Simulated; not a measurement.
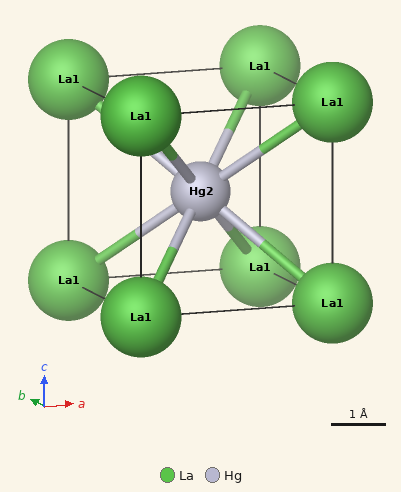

**Figure 1.** The structure as given in the input (ball-and-stick view of the cell of the calculation, seen slightly off an axis; atoms are numbered from 1 in the order of the input). An atom can appear more than once, as a periodic image. Near neighbours in the periodic cell (some may lie outside the picture): La has 8 Hg at 3.32 Å; Hg has 8 La at 3.32 Å.

## LaHg: single-point calculation

System: LaHg (Pm-3m, 2 atoms in the cell).
Method: DFT, r2SCAN, plane waves, PAW, no spin polarisation.

The structure was built on a prototype by a generator; it need not be a known phase. Figures and captions count atoms from 1; the log counts them from 0 in places.

Log
```
scf.n_extra_bands = 2 over 16 filled bands (N_el = 31.0): the run solves 18 bands
Engine: dft, aarch64-unknown-linux-gnu
Pseudopotentials: kind: paw
Pseudopotential: La, paw, valence charge 11, recommended cutoff 500 eV (meta_gga), La.paw
Pseudopotential: Hg, paw, valence charge 20, recommended cutoff 500 eV (meta_gga), Hg.paw
Functional definition: r2SCAN
  parameter k0 = 0.174
  parameter k1 = 0.065
  parameter a1 = 4.9479
  exchange = r2scan_x(k0 = k0, k1 = k1, a1 = a1)
  correlation = r2scan_c
Crystal: 2 atoms, lattice volume = 56.490 Å³
Basis set: ecut = 500 eV, 1365 PW (Γ), exchange–correlation on 120×120×120 points (64 copies of the dense FFT grid, shifted against one another)
Bands: 18, of which v1, the nominal top of the filled ones, is band 16 counted from 1 (15 counted from 0)
Symmetry: 48 space group operations
Space group: Pm-3m (ITA 221), of the structure as read, at distance tolerance 3.8e-5 Å
k-points: 56 of 1000
Non-local potential: La, projectors of the file, l = 0: 3, l = 1: 2, l = 2: 2, l = 3: 3
Non-local potential: Hg, projectors of the file, l = 0: 3, l = 1: 2, l = 2: 2, l = 3: 1
PAW form: soft (Blöchl's): semilocal exchange-correlation on the pseudo side does not see the compensation charge
PAW frozen core: La, regenerated for the run's functional (the file was generated under x = pbe(κ = 0.804, μ = 0.2195149727645171), c = pbe(β = 0.06672455060314922))
PAW frozen core: Hg, regenerated for the run's functional (the file was generated under x = pbe(κ = 0.804, μ = 0.2195149727645171), c = pbe(β = 0.06672455060314922))
PAW one-centre angular grid: La, 974 points (default); XC on 160 Gauss nodes
PAW one-centre angular grid: Hg, 590 points (default); XC on 160 Gauss nodes
Initial density: superposition of atomic densities (neutral atoms: chi_scale 0, normalization atom), corrected by the library's trained network
Initial wavefunctions: pseudopotential atomic-orbital guess
Functional: x = r2scan, c = r2scan; τ floored in thin density (d = 2e-4 eV/Å³)
SCF iter   1: F=—  HF=-20093.572992 eV  |F-HF|=—  |Δ(HF+E_count)|=         —  Δρ=9.33e-3  dr2=1.12e-1  dr2_τ=6.36e-3  ethr=1.77e-3  ⟨swp⟩=5.0  Hψ=4170  notcnv=0
preconditioner: auto → Kerker (q_TF=auto, 2.469 Å⁻¹)  [metal: Δε(μ)=0.020 eV  Ē_g=10.605 eV  σ=0.050 eV  W_gap=0.22  n_scr=18 (ndim 8)  ℏωp=22.6 eV  f_vac=0.000  D(μ)=3.31/eV (n_scr^D=26)]
SCF iter   2: F=—  HF=-20093.626170 eV  |F-HF|=—  |Δ(HF+E_count)|=   5.32e-2  Δρ=5.54e-3  dr2=4.74e-2  dr2_τ=7.01e-4  ethr=3.62e-4  ⟨swp⟩=3.7  Hψ=2338  notcnv=0
SCF iter   3: F=—  HF=-20093.617587 eV  |F-HF|=—  |Δ(HF+E_count)|=   8.58e-3  Δρ=1.39e-3  dr2=1.67e-3  dr2_τ=1.98e-4  ethr=1.53e-4  ⟨swp⟩=3.4  Hψ=1775  notcnv=0
SCF iter   4: F=—  HF=-20093.617903 eV  |F-HF|=—  |Δ(HF+E_count)|=   3.15e-4  Δρ=5.21e-4  dr2=3.13e-4  dr2_τ=3.85e-6  ethr=5.39e-6  ⟨swp⟩=2.6  Hψ=2033  notcnv=0
SCF iter   5: F=—  HF=-20093.617936 eV  |F-HF|=—  |Δ(HF+E_count)|=   3.36e-5  Δρ=1.53e-4  dr2=1.70e-5  dr2_τ=8.38e-7  ethr=1.01e-6  ⟨swp⟩=2.5  Hψ=1654  notcnv=0
SCF iter   6: F=—  HF=-20093.617942 eV  |F-HF|=—  |Δ(HF+E_count)|=   5.93e-6  Δρ=3.25e-5  dr2=6.82e-7  dr2_τ=2.08e-7  ethr=5.47e-8  ⟨swp⟩=2.1  Hψ=1679  notcnv=0
SCF iter   7: F=—  HF=-20093.617942 eV  |F-HF|=—  |Δ(HF+E_count)|=   1.50e-7  Δρ=1.47e-5  dr2=1.18e-7  dr2_τ=3.03e-9  ethr=3.23e-10  ⟨swp⟩=5.1  Hψ=4658  notcnv=0
SCF iter   8: F=-20093.617942 eV  HF=-20093.617942 eV  |F-HF|=5.70e-9  |Δ(HF+E_count)|=   1.72e-7  Δρ=3.37e-6  dr2=4.58e-9  dr2_τ=2.59e-10  ethr=3.23e-10  ⟨swp⟩=4.9  Hψ=3913  notcnv=0
SCF 1 converged in 8 iterations: F = -20093.617942 eV  dr2 = 4.58e-9
  greatest PAW one-centre occupation: 1.001 electrons in one spin orbital (limit 2), on the Hg atom at site 1 (counted from 0), in its partial waves of l = 0
SCF converged after 8 iterations
Free energy (F): -20093.617942 eV
Harris-Foulkes:  -20093.617942 eV  (|F-HF|=5.70e-9)
Internal energy: -20093.613595 eV  (E = F + TS)
E sigma→0 (E₀):  -20093.615769 eV
Entropy (-TS):   -0.004347 eV (-2.174 meV/atom)
Fermi energy:    14.084065 eV
--- Per-component energies (eV) ---
  E_band       = -459.681638
  E_kinetic    = 797.264115
  E_local      = -3264.543770  (includes V_loc(G=0)·N_el)
  E_nonlocal   = 164.951149
  E_hartree    = 1394.176179
  E_xc         = -341.921936
  E_vxc        = -452.952562  (∫ρ·V_xc dr)
  E_paw        = -15407.575433  (= ΣΔE_a)
  E_vpaw       = -521.478147  (= ΣTr[D̂ρ^β])
  E_aug_tail   = 0.000395  (compensation charges beyond the density's cutoff)
  E_vtau       = 28.726732  (kinetic-family band-sum trace: ∫τ·v_τ [+ j·A + Jᵃ·Aᵃ] dr)
  E_ewald      = -3435.883879
  E_core_change = -0.080415  (= ΣΔE_core)
  E_smearing   = -0.004347  (= −TS)
  E_closure    = 0.000000  (closes the sum)
  Σ components = -20093.617942   (vs F -20093.617942, Δ=0.00e0)
--- Forces (eV/Å), atoms counted from 1 ---
  atom   1  La    -0.00000000     0.00000000     0.00000000
  atom   2  Hg     0.00000000    -0.00000000     0.00000000
  max |Σ_I F_I| component: 1.06e-28 eV/Å
--- Stress (GPa, compression-positive) ---
        3.012972      -0.000000       0.000000
        0.000000       3.012972       0.000000
        0.000000       0.000000       3.012972
  P = ⅓ Tr σ = 3.0130 GPa (30.130 kbar)
```

This output came from the following input.

Input file
```yaml
crystal:
  lattice:
    - [3.8369977981, 0.0, 0.0]
    - [0.0, 3.8369977981, 0.0]
    - [0.0, 0.0, 3.8369977981]
  atoms:
    - { symbol: La, position: [0.0, 0.0, 0.0] }
    - { symbol: Hg, position: [0.5, 0.5, 0.5] }
basis:
  ecutwfc: 500
  ecutrho_ratio: 4
kpoints:
  mp_grid: { grid: [10, 10, 10] }
hamiltonian:
  xc: r2scan
scf:
  occupations: { method: gaussian, width: 0.05 }
  n_extra_bands: 2
output:
  forces: true
  stress: true
```

Launched with:
```bash
dft run input.yaml --threads 4 --pin off --max-ram 9216MiB --backend cpu --events-out ev --progress --plain --runs-dir out
```

Summary

- outcome: converged
- space group (tolerance 0.01 Å): Pm-3m (221)
- electrons treated: 31
- free energy: −20093.6179 eV
- Fermi energy: 14.084 eV
- pressure: 3.01 GPa
- largest force (length of the vector): under 0.001 eV/Å
- hardware: 4 threads of Arm Neoverse V1, 24 GiB of memory available, shared host
- wall time: 3 s (CPU time 11 s)
- peak memory: 0.52 GiB

Remarks

Settings chosen away from the usual ones: scf.n_extra_bands = 2. Spin–orbit coupling is left out, which matters for Hg.
